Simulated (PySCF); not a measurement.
# COSe (Carbonyl selenide): the cost of one run

Programs: PySCF 2.14.0, with density-fitted response routines of our own. Each step states its level of theory. These are calculated values for one molecule in the gas phase, unless marked as measured. Atoms are numbered from 0 throughout.

### Step 1. Starting geometry

3 atoms, charge 0, multiplicity 1; geometry from: GFN2-xTB.

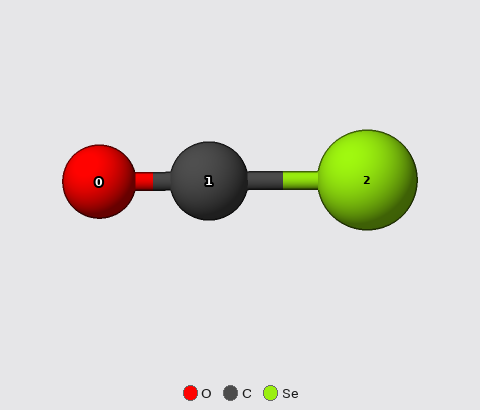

The starting geometry (oxygen red, carbon dark grey, selenium green), atoms numbered.

### Step 2. Optimising the geometry at PBE0-D3(BJ)/def2-SVP

Job settings and geometry (Å):

```
{"job": {"xc": "PBE0", "basis": "def2-SVP", "d3": "d3bj", "grid": 1, "kind": "geom"}, "charge": 0, "multiplicity": 1}
O     -1.138110     0.767710    -0.012760
C     -0.140150     0.187530    -0.009150
Se     1.301220    -0.649900    -0.003190
```

Started as:

```sh
> OMP_NUM_THREADS=1 python probes_run.py task.json out
```

One launch serves the whole session: the jobs run in the order shown.

**Question.** How long does this first job take on 1 thread of Arm Neoverse N1, shared host, and how much memory does it need?

About 6.9 s, with a peak of 0.27 GiB.
